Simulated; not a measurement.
## Single-point calculation of TaO3 (part 1 of 3)

- system: TaO3 (4 atoms in the cell)
- method: DFT r2SCAN, scalar-relativistic, plane waves, PAW, spin-polarised

The structure was built on a prototype by a generator; it need not be a known phase. It belongs to a series of runs on one base structure; here: TiAl3 (D0_22) type (I4/mmm, No. 139). Figures and captions count atoms from 1; the log counts them from 0 in places.

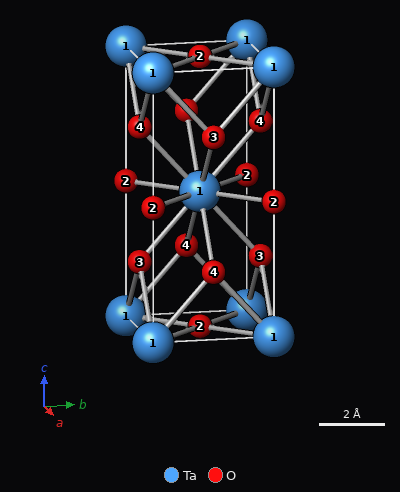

Figure 1. The structure as given in the input (ball-and-stick view of the cell 2 times as large as that of the calculation, set on its symmetry axes, seen slightly off an axis; atoms are numbered from 1 in the order of the input).

### Input
```yaml
crystal:
  lattice:
    - [-1.9105251856, 1.9105251856, 4.2676666483]
    - [1.9105251856, -1.9105251856, 4.2676666483]
    - [1.9105251856, 1.9105251856, -4.2676666483]
  atoms:
    - { symbol: Ta, position: [0.0, 0.0, 0.0], spin: 1.0 }
    - { symbol: O, position: [0.5, 0.5, 0.0] }
    - { symbol: O, position: [0.25, 0.75, 0.5] }
    - { symbol: O, position: [0.75, 0.25, 0.5] }
basis:
  ecutwfc: 500
kpoints:
  mp_grid: { grid: [6, 6, 6] }
hamiltonian:
  xc: r2scan
scf:
  occupations: { method: gaussian, width: 0.1 }
  lower_state_search: "off"
output:
  forces: true
  stress: true
  eigenvalues: true
  populations: true
magnetization:
  spin_polarized: true
```

Machine: 1 thread of Intel Xeon @ 2.50GHz (Skylake/Cascade Lake), 32 GiB of memory available, shared host.

Run as:
```bash
dft run input.yaml --threads 1 --pin off --max-ram 3072MiB --backend cpu --events-out ev --progress --plain --runs-dir out
```

### Output
```
Engine: dft, x86_64-unknown-linux-gnu
Pseudopotentials: kind: paw
Pseudopotential: Ta, paw, valence charge 13, recommended cutoff 500 eV (meta_gga), Ta.paw
Pseudopotential: O, paw, valence charge 6, recommended cutoff 500 eV (meta_gga), O.paw
Functional definition: r2SCAN
  parameter k0 = 0.174
  parameter k1 = 0.065
  parameter a1 = 4.9479
  exchange = r2scan_x(k0 = k0, k1 = k1, a1 = a1)
  correlation = r2scan_c
Crystal: 4 atoms, lattice volume = 62.310 Å³
Basis set: ecut = 500 eV, 1555 PW (Γ), exchange–correlation on 160×160×160 points (64 copies of the dense FFT grid, shifted against one another)
Bands: 20, of which v1, the nominal top of the filled ones, is band 16 counted from 1 (15 counted from 0)
Symmetry: 16 space group operations
Space group: I4/mmm (ITA 139), of the structure as read, at distance tolerance 4.0e-5 Å
Magnetic group: BNS 139.531 (UNI 1191), of the structure as read, at distance tolerance 4.0e-5 Å
k-points: 30 of 216
Non-local potential: Ta, projectors of the file, l = 0: 3, l = 1: 2, l = 2: 2, l = 3: 1
Non-local potential: O, projectors of the file, l = 0: 2, l = 1: 2, l = 2: 1
PAW form: soft (Blöchl's): semilocal exchange-correlation on the pseudo side does not see the compensation charge
PAW frozen core: Ta, regenerated for the run's functional (the file was generated under x = pbe(κ = 0.804, μ = 0.2195149727645171), c = pbe(β = 0.06672455060314922))
PAW frozen core: O, regenerated for the run's functional (the file was generated under x = pbe(κ = 0.804, μ = 0.2195149727645171), c = pbe(β = 0.06672455060314922))
PAW one-centre angular grid: Ta, 590 points (default); XC on 160 Gauss nodes
PAW one-centre angular grid: O, 302 points (default); XC on 160 Gauss nodes
Initial density: superposition of atomic densities (chi_scale 0.1, normalization cell, long waves kept (reshape's long-wave potential 0.02 eV rms))
Starting moments: Σ|m| = 1 μB on 1 of 4 sites
Initial wavefunctions: pseudopotential atomic-orbital guess
Functional: x = r2scan, c = r2scan; τ floored in thin density (d = 2e-4 eV/Å³)
```
